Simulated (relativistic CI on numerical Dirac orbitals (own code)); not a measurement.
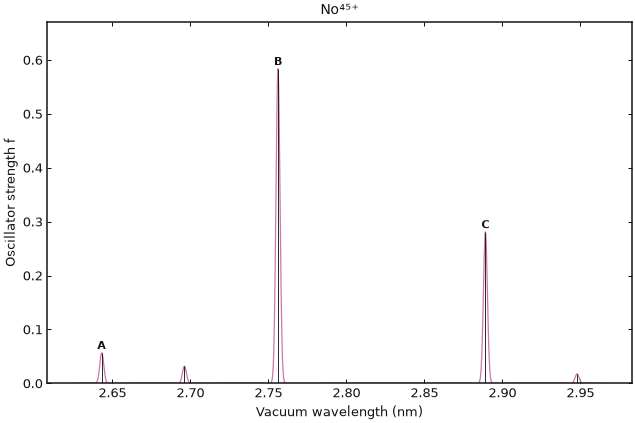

**Figure 1.** Absorption lines from the lowest level (oscillator strengths f) for No⁴⁵⁺ (nobelium, Z = 102). The envelope is a Gaussian of full width 3×10⁻³ nm, scaled to the tallest stick. A: 4d⁹ 4f¹² [(4d₅/₂)⁵ (4f₅/₂)⁵ (4f₇/₂)⁷] J = 13/2 ← 4d¹⁰ 4f¹¹ [(4f₇/₂)⁵] J = 15/2, 2.643 nm, f = 0.057; B: 4d⁹ 4f¹² ⁴H₁₃/₂ ← 4d¹⁰ 4f¹¹ [(4f₇/₂)⁵] J = 15/2, 2.756 nm, f = 0.58; C: 4d⁹ 4f¹² [(4d₅/₂)⁵ (4f₇/₂)⁶] J = 15/2 ← 4d¹⁰ 4f¹¹ [(4f₇/₂)⁵] J = 15/2, 2.889 nm, f = 0.28. The strongest, B, lies in the soft X-ray region.

## Relativistic CI calculation, with input and output: No⁴⁵⁺

No⁴⁵⁺. Computed at this level: Dirac-Coulomb-Breit CI, KLI orbitals optimised for each configuration, model QED (radiative potential, 1s self-energy scaled to tabulated hydrogen-like ionisation energies) (relativistic CI on numerical Dirac orbitals, in-house).

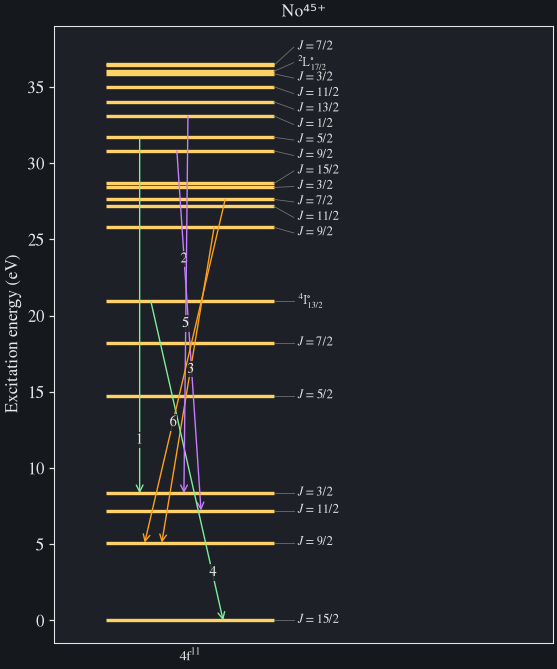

**Figure 2.** Levels of No⁴⁵⁺ with 6 numbered transitions. Rates are at computed energies.

| No. | Upper | Lower | Type | λ (vacuum) | A (s⁻¹) |
| --- | --- | --- | --- | --- | --- |
| 1 | 4f¹¹ [(4f₅/₂)⁵ (4f₇/₂)⁶] J = 5/2 | 4f¹¹ [(4f₇/₂)⁵] J = 3/2 | M1 | 53.08 nm | 4.6×10⁴ |
| 2 | 4f¹¹ [(4f₅/₂)⁵ (4f₇/₂)⁶] J = 9/2 | 4f¹¹ [(4f₇/₂)⁵] J = 11/2 | M1 | 52.54 nm | 9.8×10⁴ |
| 3 | 4f¹¹ [(4f₅/₂)⁵ (4f₇/₂)⁶] J = 9/2 | 4f¹¹ [(4f₇/₂)⁵] J = 9/2 | M1 | 59.92 nm | 7.1×10⁴ |
| 4 | 4f¹¹ ⁴I°₁₃/₂ | 4f¹¹ [(4f₇/₂)⁵] J = 15/2 | M1 | 59.10 nm | 1.5×10⁵ |
| 5 | 4f¹¹ [(4f₅/₂)⁵ (4f₇/₂)⁶] J = 1/2 | 4f¹¹ [(4f₇/₂)⁵] J = 3/2 | M1 | 50.08 nm | 6.8×10⁴ |
| 6 | 4f¹¹ [(4f₅/₂)⁵ (4f₇/₂)⁶] J = 7/2 | 4f¹¹ [(4f₇/₂)⁵] J = 9/2 | M1 | 55.05 nm | 1.1×10⁵ |

Line 4 has the largest rate; it falls in the extreme ultraviolet region.

These pictures come from the run below.

## The input
```
atom No  Z=102  charge=45  electrons=57
nucleus A=259  rms_radius_fm=5.8989
hamiltonian dirac-coulomb  breit=on  qed=on  c_scale=1
orbitals kli  potential=per-configuration
slater_scale 1
correlation none
mixing on
configurations
  [Kr] 4d10 4f11
  [Kr] 4d9 4f12
  [Kr] 4d10 4f10 5s
  [Kr] 4d8 4f13
  [Kr] 4d10 4f9 5s2
  [Kr] 4d10 4f10 5p
  [Ar] 3d10 4s2 4p5 4d10 4f12
  [Kr] 4d10 4f9 5s 5p
  [Kr] 4d10 4f10 5d
  [Kr] 4d9 4f11 5s
  [Kr] 4d10 4f9 5p2
  [Ar] 3d10 4s2 4p4 4d10 4f13
  [Kr] 4d9 4f10 5s2
  [Ar] 3d10 4s 4p6 4d10 4f12
  [Ar] 3d10 4s2 4p5 4d9 4f13
  [Kr] 4d10 4f10 6s
  [Ar] 3d10 4p6 4d10 4f13
  [Ar] 3d10 4s 4p6 4d9 4f13
  [Ar] 3d10 4s 4p5 4d10 4f13
  [Ar] 3d10 4s 4p6 4d10 4f11 5s
  [Ar] 3d10 4p6 4d10 4f12 5s
  [Ar] 3d10 4p6 4d10 4f12 5p
end
```

The program writes its results to a structured record and prints no log; tables and figures of this report are taken from that record.

## The lowest 20 levels

| Configuration | Level | E (cm⁻¹) | LS purity (%) | Landé g | Lifetime (s; – stable or not computed) |
| --- | --- | --- | --- | --- | --- |
| 4f¹¹ | [(4f₇/₂)⁵] J = 15/2 | 0 | 78 | 1.162 | – |
| 4f¹¹ | [(4f₇/₂)⁵] J = 9/2 | 41,120 | 46 | 1.141 | – |
| 4f¹¹ | [(4f₇/₂)⁵] J = 11/2 | 58,140 | 51 | 1.133 | 7.3×10⁻¹ |
| 4f¹¹ | [(4f₇/₂)⁵] J = 3/2 | 67,270 | 39 | 1.179 | – |
| 4f¹¹ | [(4f₇/₂)⁵] J = 5/2 | 118,800 | 59 | 1.151 | 1.5×10⁻² |
| 4f¹¹ | [(4f₇/₂)⁵] J = 7/2 | 146,700 | 47 | 1.147 | 2.3×10⁻² |
| 4f¹¹ | ⁴I°₁₃/₂ | 169,200 | 93 | 1.089 | 6.4×10⁻⁶ |
| 4f¹¹ | [(4f₅/₂)⁵ (4f₇/₂)⁶] J = 9/2 | 208,000 | 39 | 1.031 | 9.8×10⁻⁶ |
| 4f¹¹ | [(4f₅/₂)⁵ (4f₇/₂)⁶] J = 11/2 | 219,100 | 42 | 1.124 | 2.0×10⁻⁵ |
| 4f¹¹ | [(4f₅/₂)⁵ (4f₇/₂)⁶] J = 7/2 | 222,800 | 62 | 1.104 | 8.4×10⁻⁶ |
| 4f¹¹ | [(4f₅/₂)⁵ (4f₇/₂)⁶] J = 3/2 | 229,100 | 49 | 1.315 | 1.1×10⁻⁵ |
| 4f¹¹ | [(4f₅/₂)⁵ (4f₇/₂)⁶] J = 15/2 | 231,200 | 58 | 1.059 | 1.3×10⁻⁵ |
| 4f¹¹ | [(4f₅/₂)⁵ (4f₇/₂)⁶] J = 9/2 | 248,500 | 70 | 1.158 | 8.6×10⁻⁶ |
| 4f¹¹ | [(4f₅/₂)⁵ (4f₇/₂)⁶] J = 5/2 | 255,700 | 51 | 1.154 | 2.0×10⁻⁵ |
| 4f¹¹ | [(4f₅/₂)⁵ (4f₇/₂)⁶] J = 1/2 | 266,900 | 79 | 0.517 | 1.5×10⁻⁵ |
| 4f¹¹ | [(4f₅/₂)⁵ (4f₇/₂)⁶] J = 13/2 | 274,400 | 66 | 1.022 | 7.3×10⁻⁵ |
| 4f¹¹ | [(4f₅/₂)⁵ (4f₇/₂)⁶] J = 11/2 | 282,400 | 47 | 1.022 | 2.2×10⁻⁵ |
| 4f¹¹ | [(4f₅/₂)⁵ (4f₇/₂)⁶] J = 3/2 | 289,300 | 41 | 0.983 | 9.1×10⁻⁶ |
| 4f¹¹ | ²L°₁₇/₂ | 290,500 | 100 | 1.051 | 2.1×10⁻⁴ |
| 4f¹¹ | [(4f₅/₂)⁵ (4f₇/₂)⁶] J = 7/2 | 293,700 | 66 | 1.289 | 1.5×10⁻⁵ |

## Key numbers

- outcome: converged
- lowest level: 4d¹⁰ 4f¹¹ [(4f₇/₂)⁵] J = 15/2
- first excited level: 4d¹⁰ 4f¹¹ [(4f₇/₂)⁵] J = 9/2, 41,120 cm⁻¹
- ionisation energy: 2311.688 eV
- levels computed: 9886
- SCF iterations: 174
- hardware: 1 CPU thread, shared host
- wall time: 20 s

## Remarks

Limits: only a limited list of configurations is included, so lower levels can be missing; only lines among the lowest 400 of 9886 levels are drawn, so those from 4d¹⁰ 4f¹⁰ 5p are incomplete.
